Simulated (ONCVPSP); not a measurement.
**Pseudopotential generation, with input and output: Zn**

System: zinc (Zn, Z = 30), core [Ne], reference valence 3s2 3p6 3d10 4s1.5 (an ion of charge +0.5), valence charge 20.
Method: ONCV potential, PBE, scalar-relativistic, made with ONCVPSP 4.0.1.

### Input
```
# ATOM AND REFERENCE CONFIGURATION
# atsym  z   nc   nv     iexc    psfile
  Zn 30.00    3    4        4      upf
#
#   n    l    f
    1    0    2.00
    2    0    2.00
    2    1    6.00
    3    0    2.00
    3    1    6.00
    3    2   10.00
    4    0    1.50
#
# PSEUDOPOTENTIAL AND OPTIMIZATION
# lmax
    2
#
#   l,   rc,      ep,       ncon, nbas, qcut
    0    1.15    0.00    4    8   10.30
    1    0.70    0.00    4    8   10.40
    2    1.10    0.00    3    7   17.40
#
# LOCAL POTENTIAL
# lloc, lpopt,  rc(5),   dvloc0
    4    3    0.70    6.00
#
# VANDERBILT-KLEINMAN-BYLANDER PROJECTORs
# l, nproj, debl
    0    2    3.40
    1    3    3.00
    2    1    0.80
#
# MODEL CORE CHARGE
# icmod, fcfact, rcfact
    0    0.00    0.00
#
# LOG DERIVATIVE ANALYSIS
# epsh1, epsh2, depsh
   -6.00    5.00    0.04
#
# OUTPUT GRID
# rlmax, drl
    6.00    0.01
#
# TEST CONFIGURATIONS
# ncnf
    4
# nvcnf
#   n    l    f
    4
    3    0    2.00
    3    1    6.00
    3    2   10.00
    4    0    2.00
#
    4
    3    0    2.00
    3    1    6.00
    3    2   10.00
    4    0    1.00
#
    4
    3    0    2.00
    3    1    6.00
    3    2   10.00
    4    0    0.00
#
    4
    3    0    2.00
    3    1    6.00
    3    2    9.00
    4    0    0.00
#
```

Hardware: 1 CPU thread, shared host.

Command:
```bash
oncvpsp.x < Zn.dat > Zn.out
```

### The program's output (extracts)
```
ONCVPSP  (Optimized Norm-Conservinng Vanderbilt PSeudopotential)
scalar-relativistic version 4.0.1

#   n    l    f        energy (Ha)
    1    0    2.00    -3.5023462E+02
    2    0    2.00    -4.2734871E+01
    2    1    6.00    -3.7064580E+01
    3    0    2.00    -4.9188384E+00
    3    1    6.00    -3.2348861E+00
    3    2   10.00    -5.4168224E-01
    4    0    1.50    -3.6163465E-01

Reference configufation results
  iterations    28
  all-electron total energy (Ha)   -1.79587392D+03

Begin loop to  construct optimized pseudo wave functions
and semi-local pseudopoentials for all angular momenta

Calculating optimized projector #   1

 for l=   0

    Fraction of norm inside rc  0.949142
    Optimizing pswf for qcut=  10.32 a_B^-1,  ecut=  53.21 Ha
    Residual kinetic energy error=  6.77D-06 Ha

    Energy error per electron        Cutoff
         Ha          eV             Ha
         0.01000     0.27211       24.86
         0.00100     0.02721       37.51
         0.00010     0.00272       45.07
         0.00001     0.00027       52.50

Calculating optimized projector #   2

 for l=   0

    Fraction of norm inside rc  0.041403
    Optimizing pswf for qcut=  10.32 a_B^-1,  ecut=  53.21 Ha
    Residual kinetic energy error=  5.90D-06 Ha

    Energy error per electron        Cutoff
         Ha          eV             Ha
         0.01000     0.27211       10.72
         0.00100     0.02721       32.40
         0.00010     0.00272       43.20
         0.00001     0.00027       51.55

WARNING wellstate: negative energy specified for n= 4 l=  1
WARNING scattering state with energy  0.25000000
WARNING will be used for the first projector

   Wellstate for l =  1  n =  4
     eigenvalue =   0.2500
     asymptotic potential =   0.7500
     half-point radius =  2.4035

   Wellstate for l =  1  n =  5
     eigenvalue =   3.2500
     asymptotic potential =   3.7500
     half-point radius =  2.1143

Calculating optimized projector #   1

 for l=   1

    Fraction of norm inside rc  0.538578
    Optimizing pswf for qcut=  10.38 a_B^-1,  ecut=  53.92 Ha
    Residual kinetic energy error=  2.16D-03 Ha

    Energy error per electron        Cutoff
         Ha          eV             Ha
         0.01000     0.27211       37.41
         0.00100     0.02721      130.91
         0.00010     0.00272      391.34
         0.00001     0.00027      452.12

Calculating optimized projector #   2

 for l=   1

    Fraction of norm inside rc  0.038083
    Optimizing pswf for qcut=  10.38 a_B^-1,  ecut=  53.92 Ha
    Residual kinetic energy error=  2.03D-04 Ha

    Energy error per electron        Cutoff
         Ha          eV             Ha
         0.01000     0.27211       28.74
         0.00100     0.02721       39.32
         0.00010     0.00272       85.25
         0.00001     0.00027      485.51

Calculating optimized projector #   3

 for l=   1

    Fraction of norm inside rc  0.031944
    Optimizing pswf for qcut=  10.38 a_B^-1,  ecut=  53.92 Ha
    Residual kinetic energy error=  2.61D-04 Ha

    Energy error per electron        Cutoff
         Ha          eV             Ha
         0.01000     0.27211       31.34
         0.00100     0.02721       41.67
         0.00010     0.00272      119.79
         0.00001     0.00027      337.84

Calculating optimized projector #   1

 for l=   2

    Fraction of norm inside rc  0.735213
    Optimizing pswf for qcut=  17.39 a_B^-1,  ecut= 151.14 Ha
    Residual kinetic energy error=  8.20D-08 Ha

    Energy error per electron        Cutoff
         Ha          eV             Ha
         0.01000     0.27211       81.06
         0.00100     0.02721       97.59
         0.00010     0.00272      111.26
         0.00001     0.00027      122.65

Construct Vanderbilt / Kleinmman-Bylander projectors

B matrix Hermiticity error, ll=   0
   1   2    5.9210E-04

  Orthonormal projector coefficients  1.2566E+01  2.9026E+00

B matrix Hermiticity error, ll=   1
   1   2    5.3919E-04
   1   3   -1.0361E-03
   2   3    1.4901E-04

  Orthonormal projector coefficients -6.3351E+02  4.6607E+00 -2.2529E+00

Pseudoatom total energy -224.962085

Diagnostic tests using Vanderbilt-Kleinman-Bylander pseudopotentials
  1 or more projectors used as specified by nproj input data

   l    rcore       rmatch      e in        delta e   norm test  slope test

   0   1.1531527   1.1881649  -4.9188384   0.0000104   1.0002590   1.0002402
   0   1.1531527   1.1881649  -0.3616347   0.0000087   1.0000557   1.0000443

   1   0.7018664   0.7231765  -3.2348861  -0.0000965   1.0002466   1.0003662
   1   0.7018664   0.7231765   0.2500000   0.0000237   1.0006221   1.0006221
   1   0.7018664   0.7231765   3.2500000  -0.0000606   1.0008073   1.0008073

   2   1.1058621   1.1394384  -0.5416822  -0.0000090   0.9999976   1.0000092

 Testing for bound ghosts
   n   l    E NL Schr. Eq   E Basis Diag.   E Cutoff

   1   0       -4.918828       -4.918823    198.65
   2   0       -0.361626       -0.182315    198.65

       1                     -204.466903    800.40  WARNING - GHOST(-)
   2   1       -3.234983       -3.223322    800.40

   3   2       -0.541691       -0.534782    150.58

 Testing for highly-localized positive-energy ghosts
       l    <radius>/rc     E Basis Diag.   E Cutoff

Test configuration 0

   n   l     f        eae           eps        diff
   1   0  2.0000 -350.23462432
   2   0  2.0000  -42.73487074
   2   1  6.0000  -37.06457964
   3   0  2.0000   -4.91883836   -4.91882797    1.04D-05
   3   1  6.0000   -3.23488610   -3.23498256   -9.65D-05
   3   2 10.0000   -0.54168224   -0.54169126   -9.02D-06
   4   0  1.5000   -0.36163465   -0.36162591    8.74D-06

    Total energies and differences
      AE_ref= -1.79587392D+03  AE_tst= -1.79587392D+03  dif=  0.00D+00
      PS_ref= -2.24962085D+02  PS_tst= -2.24962085D+02  dif=  3.13D-13
      PSP excitation error= -3.13D-13

Test configuration 1

   n   l     f        eae           eps        diff
   1   0  2.0000 -350.06445616
   2   0  2.0000  -42.56792348
   2   1  6.0000  -36.89736575
   3   0  2.0000   -4.74920109   -4.74942533   -2.24D-04
   3   1  6.0000   -3.06498485   -3.06519601   -2.11D-04
   3   2 10.0000   -0.37265387   -0.37261306    4.08D-05
   4   0  2.0000   -0.21971926   -0.21973043   -1.12D-05

    Total energies and differences
      AE_ref= -1.79587392D+03  AE_tst= -1.79601874D+03  dif= -1.45D-01
      PS_ref= -2.24962085D+02  PS_tst= -2.25106922D+02  dif= -1.45D-01
      PSP excitation error=  1.59D-05

Test configuration 2

   n   l     f        eae           eps        diff
   1   0  2.0000 -350.42135238
   2   0  2.0000  -42.91734076
   2   1  6.0000  -37.24740084
   3   0  2.0000   -5.10449800   -5.10420595    2.92D-04
   3   1  6.0000   -3.42081080   -3.42076826    4.25D-05
   3   2 10.0000   -0.72618666   -0.72626001   -7.34D-05
   4   0  1.0000   -0.51441851   -0.51436987    4.86D-05

    Total energies and differences
      AE_ref= -1.79587392D+03  AE_tst= -1.79565534D+03  dif=  2.19D-01
      PS_ref= -2.24962085D+02  PS_tst= -2.24743495D+02  dif=  2.19D-01
      PSP excitation error= -9.56D-06

Test configuration 3

   n   l     f        eae           eps        diff
   1   0  2.0000 -350.83756540
   2   0  2.0000  -43.32207430
   2   1  6.0000  -37.65307431
   3   0  2.0000   -5.51656336   -5.51562255    9.41D-04
   3   1  6.0000   -3.83325218   -3.83289926    3.53D-04
   3   2 10.0000   -1.13393886   -1.13420706   -2.68D-04

    Total energies and differences
      AE_ref= -1.79587392D+03  AE_tst= -1.79497759D+03  dif=  8.96D-01
      PS_ref= -2.24962085D+02  PS_tst= -2.24065788D+02  dif=  8.96D-01
      PSP excitation error=  3.51D-05

Test configuration 4

   n   l     f        eae           eps        diff
   1   0  2.0000 -351.62881192
   2   0  2.0000  -44.13272502
   2   1  6.0000  -38.46184034
   3   0  2.0000   -6.28704514   -6.29021950   -3.17D-03
   3   1  6.0000   -4.59603184   -4.59795958   -1.93D-03
   3   2  9.0000   -1.86385530   -1.86438589   -5.31D-04

    Total energies and differences
      AE_ref= -1.79587392D+03  AE_tst= -1.79348800D+03  dif=  2.39D+00
      PS_ref= -2.24962085D+02  PS_tst= -2.22575599D+02  dif=  2.39D+00
      PSP excitation error= -5.67D-04
```

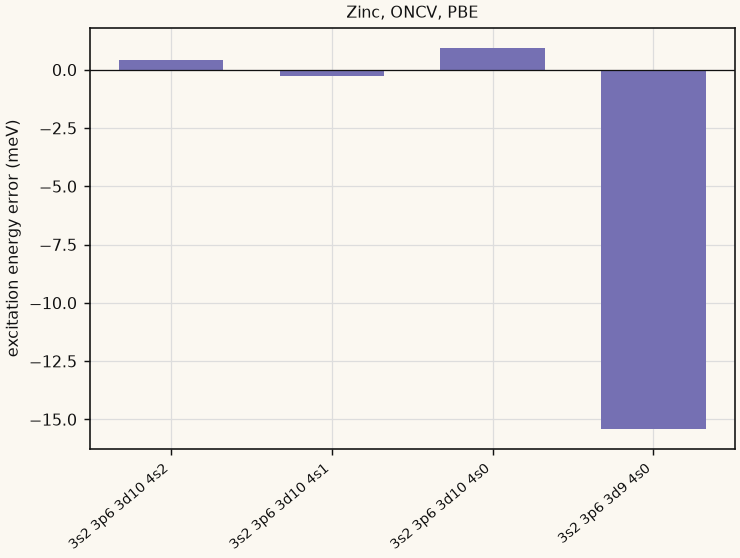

*Errors, all-electron minus pseudo, of the energies of valence configurations relative to the unpolarised reference 3s2 3p6 3d10 4s1.5.*

- Worst configuration: 3s2 3p6 3d9 4s0 (charge +3): the error is -15 meV on an all-electron energy of +64.92 eV relative to the reference, or 0.024 %.
- Configurations within 10 meV and within 50 meV: 3 and 4 of 4.
- Errors in meV: 3s2 3p6 3d10 4s2: +0.4; 3s2 3p6 3d10 4s1: -0.3; 3s2 3p6 3d10 4s0: +1.0; 3s2 3p6 3d9 4s0: -15. The potential isn't sound: its ghost test gives GHOST(-) flagged for p at -5563.8 eV; no localised positive-energy state flagged.

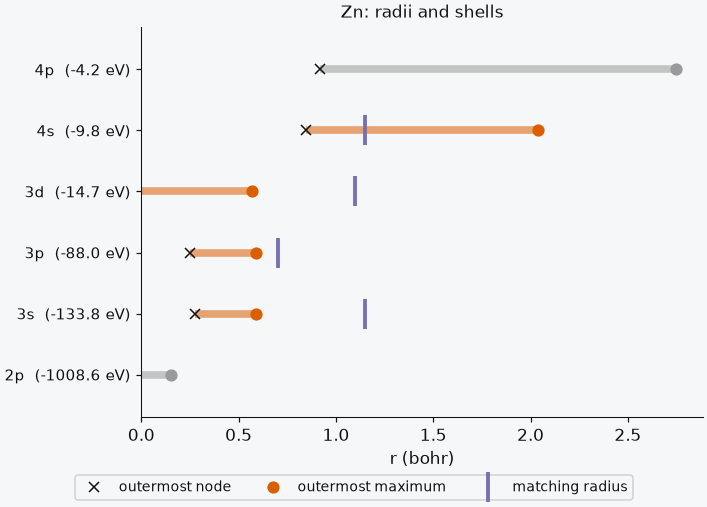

*Outer shells of the all-electron reference atom: each bar runs from the outermost node (or the nucleus) to the outermost maximum of u(r); the tick is the radius chosen for the pseudo-wave. Shells without a tick have no pseudo-wave of their own. Levels, nodes and maxima are from ld1.x, scalar-relativistic.*

- Radii against the shells: 3s: 1.15 bohr, outside the maximum; 3p: 0.70 bohr, outside the maximum; 3d: 1.10 bohr, outside the maximum; 4s: 1.15 bohr, between node and maximum.

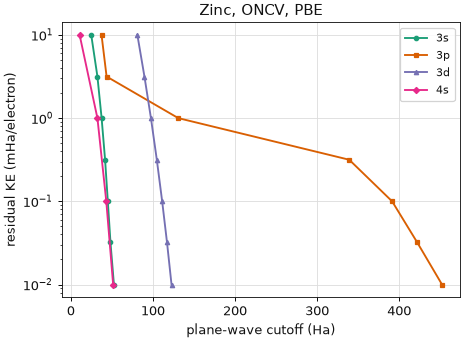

*Residual kinetic energy of the pseudo-waves (the first of each channel, and further valence shells) beyond the plane-wave cutoff, as the generator prints it.*

- Cutoffs for the occupied states: 131 Ha for 1 mHa and 391 Ha for 0.1 mHa per electron. The first is set by 3p.
- Hardest wave at 1 mHa per electron: 3p, with rc = 0.70 bohr and qcut = 10.4 1/bohr. The optimisation minimises, but can't always remove, the kinetic energy above qcut²/2 = 54.1 Ha, and a larger rc would as a rule soften the wave at some cost in transferability.
- Cutoffs for 1 mHa per electron: 3p: 131 Ha; 3d: 98 Ha; 3s: 38 Ha; 4s: 32 Ha.

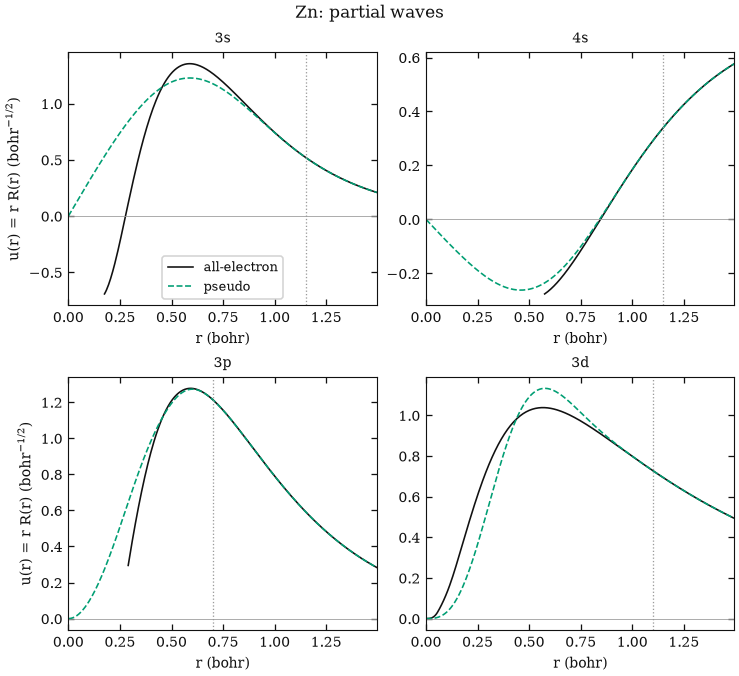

*Partial waves u(r) = r R(r), all-electron (solid) and pseudo (dashed). Dotted lines mark the matching radii. The innermost oscillations of some all-electron curves aren't drawn.*

Pseudo-waves: 3s has no node; 4s has a node at about 0.8 bohr; 3p has no node; 3d has no node. A node in 4s is expected, since a lower shell of the same l is also in the valence and the two must stay orthogonal.

### Results in brief

- outcome: generated, with a ghost state
- cutoffs needed: 131 Ha and 391 Ha (the cutoffs at which the residual kinetic energy of the hardest occupied pseudo-wave falls to 1 and 0.1 mHa per electron)
- ghost test: GHOST(-) flagged for p at -5563.8 eV; no localised positive-energy state flagged
- largest excitation error: -15 meV (all-electron minus pseudo) for 3s2 3p6 3d9 4s0, out of 4 test configurations
- range over which the phases arctan(r R′/R) at the test radius agree within 0.05 rad (a looser test near the poles than one of phase shifts): s: over the whole range computed; p: over the whole range computed; d: up to about 3.2 Ha; f: not judged, local potential alone
- wall time: 4.9 s

### Notes

The potential has a bound ghost state, so it can't be used as it stands. Warnings of the program, in the generation or the tests: wellstate: negative energy specified for n= 4 l= 1.
